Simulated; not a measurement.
# States layer by layer in 1T-TaSSe bilayer, like faces together

The density of states of 1T-TaSSe bilayer, like faces together, projected onto the atoms of each layer (PBE-D3(BJ), 18 × 18 k-points in the plane). Symbols along the top name the layers, the dashed line is the Fermi level. The brightest or darkest 1 % of values share one colour.

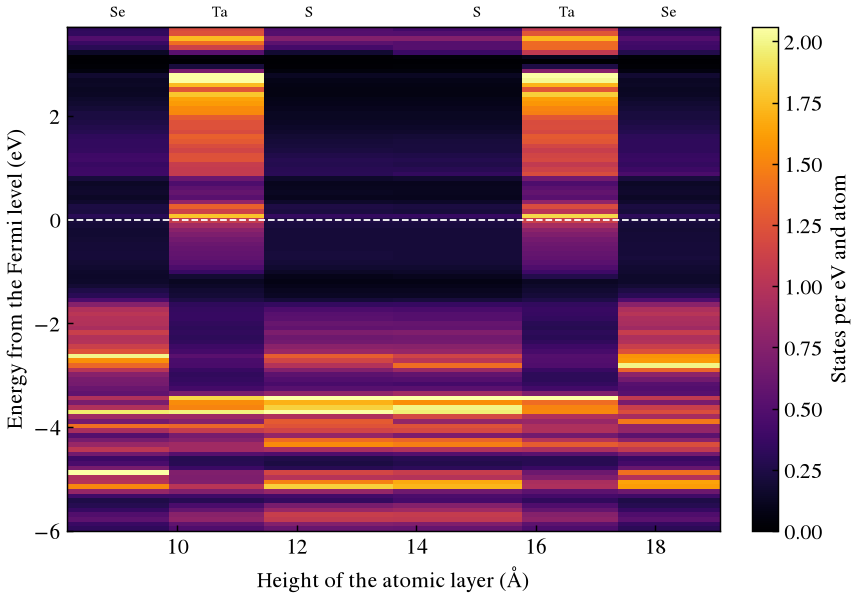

Within 1 eV of the Fermi level the Ta layers at 10.7 and 16.5 Å have the most states, 0.80 per eV and atom, and several layers, among them the S one at 12.2 Å, the fewest, 0.20. Only some of the empty bands were computed, so the map stops below the last of them and may lack states near its top. Spin–orbit coupling is left out. The sheet is a model: the run doesn't tell whether it can be made.

Run time: 25 s on 4 threads of Intel Xeon Platinum 8375C at 2.90GHz (Ice Lake), shared host (SCF, bands and DOS, PBE-D3(BJ), TaSeS, 6 atoms, k-mesh 18×18×1, cutoff 420 eV).
